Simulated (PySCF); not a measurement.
**C4H8BrClSi: density, localisation and related maps**

The calculation's input:

```
{"job": {"kind": "uv", "xc": "PBE0", "basis": "def2-SVPD", "nstates": 8, "ntriplets": 3}, "charge": 0, "multiplicity": 1}
Cl    -0.513359     0.951020    -2.277968
C     -0.700061     0.185107    -0.682915
Si     0.641960    -1.120442    -0.425109
C      2.315213    -0.202155    -0.409173
Br     2.430947     0.864235     1.219904
C     -1.229489     1.059057     0.414287
C     -2.107085     0.015138    -0.196690
H      0.633114    -2.064700    -1.542177
H      0.447422    -1.758366     0.878369
H      2.431344     0.493246    -1.235731
H      3.165718    -0.876926    -0.391378
H     -1.430213     2.094027     0.182189
H     -0.844426     0.903809     1.410958
H     -2.908311     0.338544    -0.843804
H     -2.337188    -0.873606     0.371671
```

Launched as:

```sh
OMP_NUM_THREADS=1 python probes_run.py task.json out
```

Geometry: GFN2-xTB.

Theory: PySCF 2.14.0, PBE0/def2-SVPD, SCF density, gas phase.

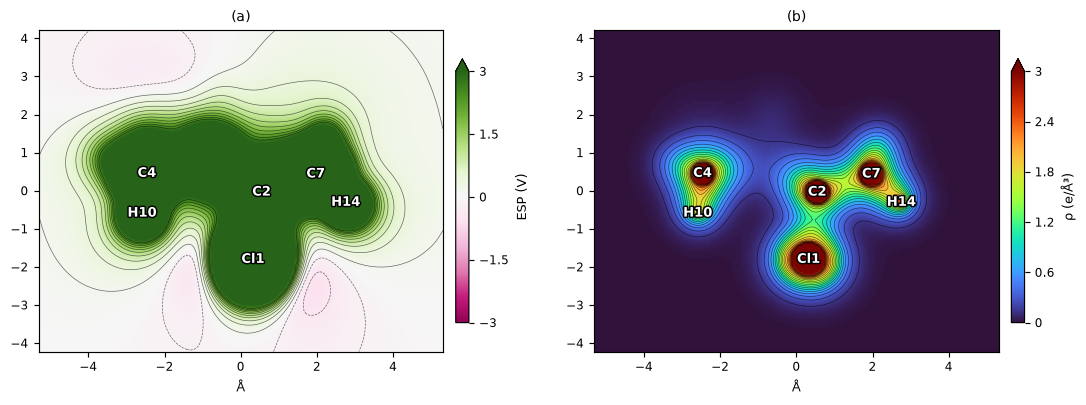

Figure 1. (a) molecular electrostatic potential; (b) total electron density on the plane of atoms Cl1, C2 and C7.

Interpret the plot.

The section cuts through Cl, C and H sites.
C–C (1.50 Å): ρ is about 1.6 e/Å³ halfway.
C–Cl (1.78 Å): the density is about 1.3 e/Å³ at the midpoint.
C–H (1.08 Å): ρ is about 2 e/Å³ halfway.
In this plane, outside the dense part of the molecule, the potential is most negative (−0.6 V) near Cl1.

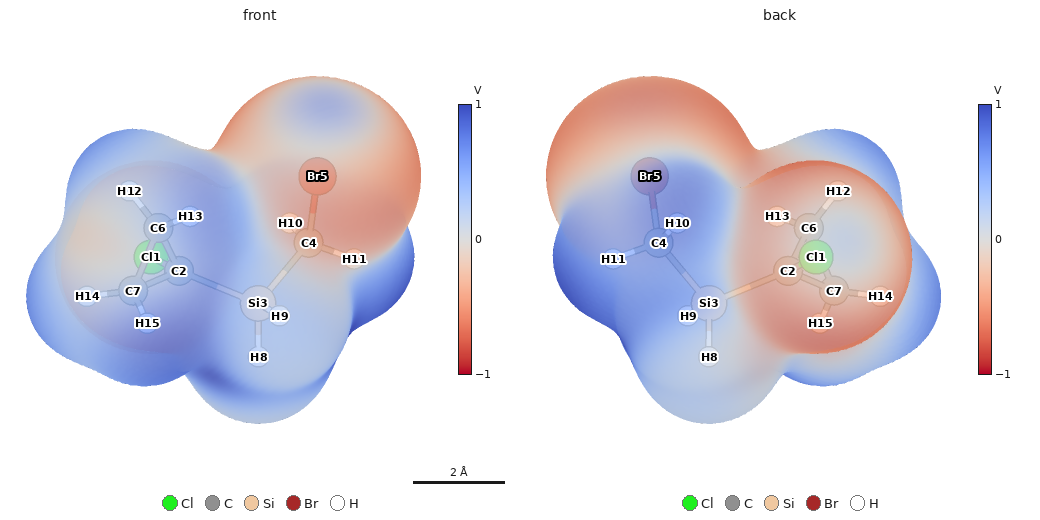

Figure 2. The molecular electrostatic potential painted on the density surface at 0.001 e/bohr³, seen from the front and from behind; the colour scale runs from red (negative) to blue (positive).

Describe the electrostatic potential map.

The most negative region (about −0.6 V) lies over Cl1 and Br5, the most positive (about +0.9 V) over Si3 and H11. Br5 shows a σ-hole: about +0.4 V at the tip opposite its bond, against about −0.5 V on its flanks.

Timing: the TDDFT PBE0/def2-SVPD run behind this (15 atoms in its input) needed 1.9 min (wall time) on one thread of Arm Neoverse N1, with a peak memory of 0.95 GiB. The host was shared with other jobs.
